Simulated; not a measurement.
# One shape, several levels: SnH2F (SMILES [F][SnH2])

Wanted: a comparison of 5 runs (U-r2SCAN0/STO-3G, U-wB97M-V/STO-3G, U-wB97X/STO-3G, UB2PLYP/STO-3G, UCCSDT/STO-3G) of SnH2F. 

Program for the calculation: unnamed code.

**1. The structure to begin with**

The species is SnH2F (4 atoms), meant as a doublet with charge 0. SMILES: `[F][SnH2]`. The H4–Sn2 distance was set to 3.453 Å, away from the relaxed value. At this shape the atoms don't form one bonded unit as the SMILES string has it.

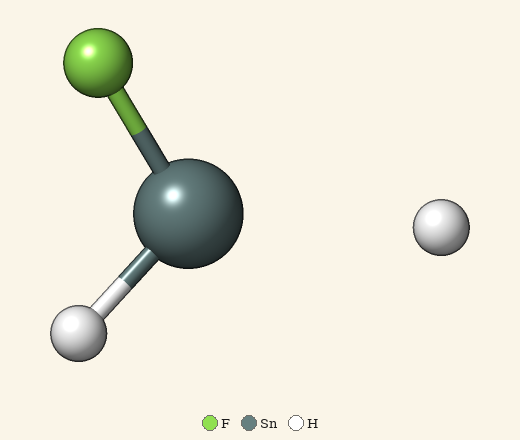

The structure, seen from a chosen angle (fluorine green, tin teal, hydrogen white).

**2. The energy at U-r2SCAN0/STO-3G (run 1)**

run.yaml reads:

```yaml
crystal:
  periodic: [false, false, false]
  atoms:
    - {symbol: F, position_ang: [-1.920005, -1.858423, 0.889103]}
    - {symbol: Sn, position_ang: [-0.339105, -1.910623, -0.219897]}
    - {symbol: H, position_ang: [0.816695, -2.722823, 0.772503]}
    - {symbol: H, position_ang: [0.395700, 1.426200, -0.716700]}
basis:
  gaussian:
    orbitals: STO-3G
magnetization:
  spin_polarized: true
  initial_magnetization: 1
hamiltonian:
  xc: {name: r2SCAN0}
accuracy: high
```

Command:

```
$ dft run run.yaml --threads 1 --pin off --max-ram 2610MiB --events-out events.jsonl --progress --plain --runs-dir runs
```

The log of the run:

```text
Warning: RAYON_NUM_THREADS=1 ignored (pool sized by the plan → 1); use --threads N
Functional definition: r2SCAN0
  name "r2SCAN0"
  parameter a = 0.25
  parameter k0 = 0.174
  parameter k1 = 0.065
  parameter a1 = 4.9479
  exchange = (1 - a)*r2scan_x(k0 = k0, k1 = k1, a1 = a1) + a*exact_x
  correlation = r2scan_c
606 factors; integrals over basis functions are off by at most 4.8e-9 eV
mean field evaluation 1: about -165029.1593 eV, gradient 1.4e1 eV
mean field evaluation 2: about -165020.7913 eV, gradient 2.2e1 eV
mean field evaluation 4: about -165035.5147 eV, gradient 5.1e0 eV
mean field evaluation 8: about -165036.8368 eV, gradient 3.0e-1 eV
mean field evaluation 16: about -165036.8400 eV, gradient 5.7e-3 eV
mean field evaluation 32: about -165036.8400 eV, gradient 4.9e-8 eV
mean field -165036.84000147 eV, -6064.9920040662 hartree, gradient 4.9e-8 eV, S^2 0.806231; 2 other end points of the search recorded, 0 dependent functions left out
reference -165036.84000221 eV, -6064.9920040932 hartree; 31, 30 occupied and 3, 4 virtual orbitals, 606 factors
Total energy: -165036.84000221 eV, -6064.9920040932 hartree
```

It took 9.9 s on 1 thread of Arm Neoverse V2, shared host; peak memory 0.26 GiB.

**3. The energy at U-wB97M-V/STO-3G (run 2)**

in.yaml reads:

```yaml
crystal:
  periodic: [false, false, false]
  atoms:
    - symbol: F
      position_ang: [-1.920005, -1.858423, 0.889103]
    - symbol: Sn
      position_ang: [-0.339105, -1.910623, -0.219897]
    - symbol: H
      position_ang: [0.816695, -2.722823, 0.772503]
    - symbol: H
      position_ang: [0.395700, 1.426200, -0.716700]
basis:
  gaussian: {orbitals: STO-3G}
accuracy: high
hamiltonian: {xc: {name: wB97M-V}}
magnetization: {spin_polarized: true, initial_magnetization: 1}
```

Command:

```
$ dft run in.yaml --threads 1 --pin off --max-ram 2610MiB --events-out events.jsonl --progress --plain --runs-dir runs
```

The log of the run:

```text
Warning: RAYON_NUM_THREADS=1 ignored (pool sized by the plan → 1); use --threads N
Functional definition: wB97M-V
  name "wB97M-V"
  parameter omega = 0.3/bohr
  parameter cx = 0.15
  parameter cx01 = 1.007
  parameter cx10 = 0.259
  parameter css00 = 0.443
  parameter css04 = -1.437
  parameter css10 = -4.535
  parameter css20 = -3.390
  parameter css43 = 4.278
  parameter cos00 = 1.000
  parameter cos10 = 1.358
  parameter cos20 = 2.924
  parameter cos21 = -8.812
  parameter cos60 = -1.390
  parameter cos61 = 9.142
  parameter b = 6.0
  parameter c = 0.01
  gx(w, u) = 1 - cx + cx01*u + cx10*w
  gss(w, u) = css00 + css04*u^4 + css10*w + css20*w^2 + css43*w^4*u^3
  gos(w, u) = cos00 + cos10*w + (cos20 + cos21*u)*w^2 + (cos60 + cos61*u)*w^6
  exchange = spin_sum(e_x_unif_sr(omega)*gx(b97_w, b97_u_x)) + cx*exact_x_sr(omega) + exact_x_lr(omega)
  correlation = spin_sum(e_c_pw_mod_same_spin*gss(b97_w, b97_u_same))
      + integral(e_c_pw_mod_opposite_spin*gos(b97_w_opposite, b97_u_opposite)) + vv10(b, c)
606 factors; integrals over basis functions are off by at most 4.8e-9 eV
135 factors; integrals over basis functions are off by at most 5.1e-10 eV
mean field evaluation 1: about -165025.1511 eV, gradient 1.6e1 eV
mean field evaluation 2: about -165020.6227 eV, gradient 1.8e1 eV
mean field evaluation 4: about -165031.5394 eV, gradient 3.7e0 eV
mean field evaluation 8: about -165032.5303 eV, gradient 1.7e-1 eV
mean field evaluation 16: about -165032.4990 eV, gradient 2.7e-3 eV
mean field evaluation 32: about -165032.3541 eV, gradient 1.1e0 eV
mean field -165032.49901123 eV, -6064.8324756170 hartree, gradient 9.9e-8 eV, S^2 0.753231; 2 other end points of the search recorded, 0 dependent functions left out
reference -165032.49901370 eV, -6064.8324757081 hartree; 31, 30 occupied and 3, 4 virtual orbitals, 606 factors
Total energy: -165032.49901370 eV, -6064.8324757081 hartree
```

Wall time 30 s (1 thread of Arm Neoverse V2, shared host); peak memory 0.53 GiB.

Runs 3 to 4 aren't shown in full; the table further down has their settings and results.

**4. A single-point energy at UCCSDT/STO-3G (run 5)**

job.yaml reads:

```yaml
crystal:
  periodic: [false, false, false]
  atoms:
    - symbol: F
      position_ang: [-1.920005, -1.858423, 0.889103]
    - symbol: Sn
      position_ang: [-0.339105, -1.910623, -0.219897]
    - symbol: H
      position_ang: [0.816695, -2.722823, 0.772503]
    - symbol: H
      position_ang: [0.395700, 1.426200, -0.716700]
basis:
  gaussian:
    orbitals: STO-3G
magnetization:
  spin_polarized: true
  initial_magnetization: 1
correlation:
  method: ccsdt
  frozen_orbitals: {F: 1, H: 0, Sn: 18}
accuracy: high
scf:
  omitted_lower_state_checks: [cluster_reference, increment]
```

Command:

```
$ dft run job.yaml --threads 1 --pin off --max-ram 2610MiB --events-out events.jsonl --progress --plain --runs-dir runs
```

The log of the run:

```text
Warning: RAYON_NUM_THREADS=1 ignored (pool sized by the plan → 1); use --threads N
[... 14 lines left out ...]
19 core orbitals not correlated: weight in the atoms' cores, before any rotation towards them, 1.000 or more for the frozen orbitals, at most 0.000 for the correlated occupied ones
[... 51 lines left out ...]
Total energy: -164966.31526136 eV, -6062.4002676703 hartree
Checks for a lower state left out: cluster_reference, increment
```

Run time: 2.4 s. Hardware: 1 thread of Arm Neoverse V2, shared host; peak memory 0.11 GiB.

**5. The series**

```csv
run,level,frozen core orbitals,energy (Eh),⟨S²⟩,wall time
1,U-r2SCAN0/STO-3G,–,-6064.992004,0.806,9.9 s
2,U-wB97M-V/STO-3G,–,-6064.832476,0.753,30 s
3,U-wB97X/STO-3G,–,-6064.868978,0.760,14 s
4,UB2PLYP/STO-3G,19,-6064.144694,0.803,6 s
5,UCCSDT/STO-3G,19,-6062.400268,1.031,2.4 s
```

**6. Summary of results**

```
                                           quantity           value
                                run 5: total energy  -6062.40027 Eh
run 5: correlation energy (19 core orbitals frozen)       -72.4 mEh
           run 5: ⟨S²⟩ of the reference determinant           1.031
                               run 5: T1 diagnostic           0.051
```

In words: Totals of different functionals can't be ranked against each other. In run 5 the T1 diagnostic is large, so a single reference may not serve. In runs 1, 2, 3, 4, 5 the basis is minimal, so dipoles, gaps and forces are rough. In runs 1, 2, 3, 4, 5 relativity is left out where basis or elements ask for it. Spin contamination of the reference: run 5 ⟨S²⟩ = 1.03. All runs together took 62 s, the longest 30 s.
